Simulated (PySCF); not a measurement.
# Run report: C34, NMR shielding calculation

System: C34.
Method: GIAO LC-wPBE/6-31G NMR shielding, non-relativistic, gas phase (PySCF 2.14.0).

The run did not end well. The geometry comes from this level: GFN2-xTB.

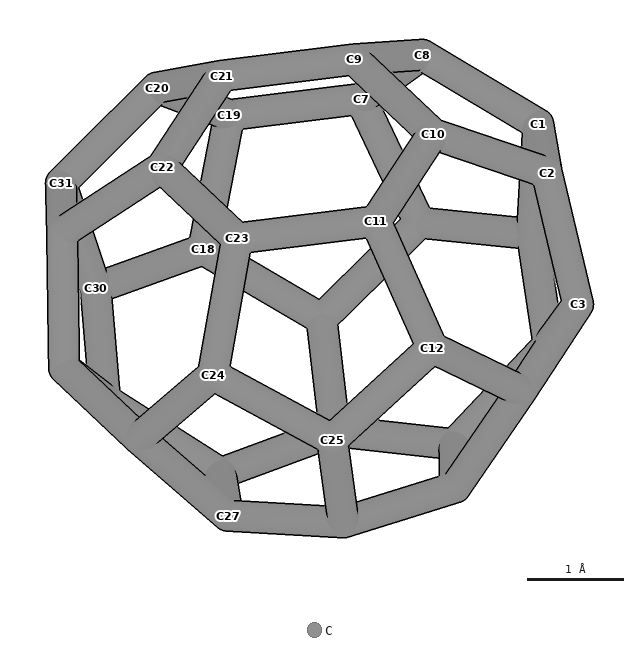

Fig. 1: The input geometry (stick view, seen at a tilt; atoms are numbered from 1 in the order of the input). Bond lengths as drawn: C–C 1.39 to 1.48 Å.

## The input
```
{"job": {"kind": "nmr", "basis": "6-31G", "pop": false, "xc": "LC-wPBE", "scf": {"conv": 1e-13, "diis": false, "max_cycle": 54}}, "charge": 0, "multiplicity": 1}
C      0.470673     0.000400    -2.908622
C      1.015400    -1.157582    -2.284431
C     -0.069635    -2.019004    -1.966148
C     -1.296581    -1.199187    -2.009825
C     -0.978801     0.000904    -2.658948
C     -1.295704     1.201233    -2.009660
C     -0.068371     2.020131    -1.965599
C      1.015943     1.158330    -2.284369
C      1.925904     0.732231    -1.228568
C      1.925623    -0.731834    -1.228575
C      1.925236    -1.430543    -0.018893
C      1.014452    -2.557432     0.140036
C     -0.069894    -2.711832    -0.765968
C     -1.297273    -2.340034    -0.034658
C     -1.913297    -1.232482    -0.712256
C     -2.190274     0.001107    -0.000334
C     -1.912474     1.234606    -0.712186
C     -1.295872     2.341638    -0.034266
C     -0.068355     2.713079    -0.765425
C      1.015964     2.557944     0.140296
C      1.926026     1.430547    -0.018583
C      1.925629     0.698435     1.249310
C      1.925181    -0.698538     1.249026
C      1.014607    -1.399654     2.145746
C      0.469110    -2.518987     1.454891
C     -0.980308    -2.302171     1.329491
C     -1.297595    -1.139868     2.044542
C     -1.913494     0.000916     1.424110
C     -0.070048    -0.692517     2.732439
C     -0.979017     2.303581     1.329917
C      0.470506     2.519853     1.455231
C      1.015246     1.400101     2.145921
C     -0.069723     0.693351     2.732773
C     -1.296852     1.141232     2.044709
```

The first line tells a small driver script what to run in PySCF; the rest is the geometry in Å.

Run on 2 CPU threads, shared host.

Command:
```bash
OMP_NUM_THREADS=2 python <driver script> task.json out
```

## The program's output
```
final grid: 320693 points
cycle   1  E = -1293.3743219309  dE =  1.553e+01  |g| = 6.101e-01  |ddm| = 8.673e+00
cycle   2  E = -1293.4935831040  dE = -1.193e-01  |g| = 4.629e-01  |ddm| = 2.096e+00
cycle   3  E = -1293.4048675763  dE =  8.872e-02  |g| = 7.160e-01  |ddm| = 2.311e+00
cycle   4  E = -1292.8996515748  dE =  5.052e-01  |g| = 1.471e+00  |ddm| = 3.770e+00
cycle   5  E = -1288.1967923421  dE =  4.703e+00  |g| = 4.095e+00  |ddm| = 7.663e+00
cycle   6  E = -1059.5986699215  dE =  2.286e+02  |g| = 2.349e+01  |ddm| = 1.048e+02
cycle   7  E = -342.2505485288  dE =  7.173e+02  |g| = 2.108e+01  |ddm| = 8.699e+02
cycle   8  E = 223.3379283032  dE =  5.656e+02  |g| = 1.999e+01  |ddm| = 1.693e+03
cycle   9  E = 231.9646576335  dE =  8.627e+00  |g| = 1.731e+01  |ddm| = 2.066e+03
cycle  10  E = 313.1521553667  dE =  8.119e+01  |g| = 1.814e+01  |ddm| = 2.239e+03
cycle  11  E = 227.4892191990  dE = -8.566e+01  |g| = 1.810e+01  |ddm| = 2.175e+03
cycle  12  E = 315.0809710032  dE =  8.759e+01  |g| = 1.787e+01  |ddm| = 2.201e+03
cycle  13  E = 229.1979490106  dE = -8.588e+01  |g| = 1.831e+01  |ddm| = 2.212e+03
cycle  14  E = 315.0018387814  dE =  8.580e+01  |g| = 1.790e+01  |ddm| = 2.212e+03
cycle  15  E = 229.4032298509  dE = -8.560e+01  |g| = 1.832e+01  |ddm| = 2.213e+03
cycle  16  E = 314.9926349519  dE =  8.559e+01  |g| = 1.790e+01  |ddm| = 2.213e+03
cycle  17  E = 229.4215676425  dE = -8.557e+01  |g| = 1.832e+01  |ddm| = 2.213e+03
cycle  18  E = 314.9918266941  dE =  8.557e+01  |g| = 1.790e+01  |ddm| = 2.213e+03
cycle  19  E = 229.4231493953  dE = -8.557e+01  |g| = 1.832e+01  |ddm| = 2.213e+03
cycle  20  E = 314.9917819844  dE =  8.557e+01  |g| = 1.790e+01  |ddm| = 2.213e+03
cycle  21  E = 229.4232594203  dE = -8.557e+01  |g| = 1.832e+01  |ddm| = 2.213e+03
cycle  22  E = 314.9918058297  dE =  8.557e+01  |g| = 1.790e+01  |ddm| = 2.213e+03
cycle  23  E = 229.4232859875  dE = -8.557e+01  |g| = 1.832e+01  |ddm| = 2.213e+03
cycle  24  E = 314.9917987431  dE =  8.557e+01  |g| = 1.790e+01  |ddm| = 2.213e+03
cycle  25  E = 229.4233142473  dE = -8.557e+01  |g| = 1.832e+01  |ddm| = 2.213e+03
cycle  26  E = 314.9917994390  dE =  8.557e+01  |g| = 1.790e+01  |ddm| = 2.213e+03
cycle  27  E = 229.4233363001  dE = -8.557e+01  |g| = 1.832e+01  |ddm| = 2.213e+03
cycle  28  E = 314.9918085025  dE =  8.557e+01  |g| = 1.790e+01  |ddm| = 2.213e+03
cycle  29  E = 229.4233141236  dE = -8.557e+01  |g| = 1.832e+01  |ddm| = 2.213e+03
cycle  30  E = 314.9917674441  dE =  8.557e+01  |g| = 1.790e+01  |ddm| = 2.213e+03
cycle  31  E = 229.4233065957  dE = -8.557e+01  |g| = 1.832e+01  |ddm| = 2.213e+03
cycle  32  E = 314.9917583094  dE =  8.557e+01  |g| = 1.790e+01  |ddm| = 2.213e+03
cycle  33  E = 229.4233134655  dE = -8.557e+01  |g| = 1.832e+01  |ddm| = 2.213e+03
cycle  34  E = 314.9918324220  dE =  8.557e+01  |g| = 1.790e+01  |ddm| = 2.213e+03
cycle  35  E = 229.4233064877  dE = -8.557e+01  |g| = 1.832e+01  |ddm| = 2.213e+03
cycle  36  E = 314.9918272599  dE =  8.557e+01  |g| = 1.790e+01  |ddm| = 2.213e+03
cycle  37  E = 229.4233204353  dE = -8.557e+01  |g| = 1.832e+01  |ddm| = 2.213e+03
cycle  38  E = 314.9918557544  dE =  8.557e+01  |g| = 1.790e+01  |ddm| = 2.213e+03
cycle  39  E = 229.4232716342  dE = -8.557e+01  |g| = 1.832e+01  |ddm| = 2.213e+03
cycle  40  E = 314.9918527692  dE =  8.557e+01  |g| = 1.790e+01  |ddm| = 2.213e+03
cycle  41  E = 229.4233250343  dE = -8.557e+01  |g| = 1.832e+01  |ddm| = 2.213e+03
cycle  42  E = 314.9917778360  dE =  8.557e+01  |g| = 1.790e+01  |ddm| = 2.213e+03
cycle  43  E = 229.4233007659  dE = -8.557e+01  |g| = 1.832e+01  |ddm| = 2.213e+03
cycle  44  E = 314.9918029837  dE =  8.557e+01  |g| = 1.790e+01  |ddm| = 2.213e+03
cycle  45  E = 229.4233311775  dE = -8.557e+01  |g| = 1.832e+01  |ddm| = 2.213e+03
cycle  46  E = 314.9917981951  dE =  8.557e+01  |g| = 1.790e+01  |ddm| = 2.213e+03
cycle  47  E = 229.4233082338  dE = -8.557e+01  |g| = 1.832e+01  |ddm| = 2.213e+03
cycle  48  E = 314.9918127696  dE =  8.557e+01  |g| = 1.790e+01  |ddm| = 2.213e+03
cycle  49  E = 229.4232961189  dE = -8.557e+01  |g| = 1.832e+01  |ddm| = 2.213e+03
cycle  50  E = 314.9917773379  dE =  8.557e+01  |g| = 1.790e+01  |ddm| = 2.213e+03
cycle  51  E = 229.4233216290  dE = -8.557e+01  |g| = 1.832e+01  |ddm| = 2.213e+03
cycle  52  E = 314.9918047563  dE =  8.557e+01  |g| = 1.790e+01  |ddm| = 2.213e+03
cycle  53  E = 229.4233033701  dE = -8.557e+01  |g| = 1.832e+01  |ddm| = 2.213e+03
cycle  54  E = 314.9918249254  dE =  8.557e+01  |g| = 1.790e+01  |ddm| = 2.213e+03
SCF not converged, last energy = 314.9918249254
```

## Outcome

| quantity | value |
| --- | --- |
| outcome | not converged |
| total energy | 314.991825 hartree |
| HOMO | −194.01 eV |
| LUMO | −188.01 eV |
| dipole moment | 1851.02 D |
| wall time | 1.8 min (CPU time 3.4 min) |
| peak memory | 1.4 GiB |

Some settings of this run were drawn to be unusual or wrong. The run did not converge. At least one of its steps failed, so the values that rest on that step are not results.

Hardware used: 2 threads of Arm Neoverse V2. The machine was shared with other jobs.
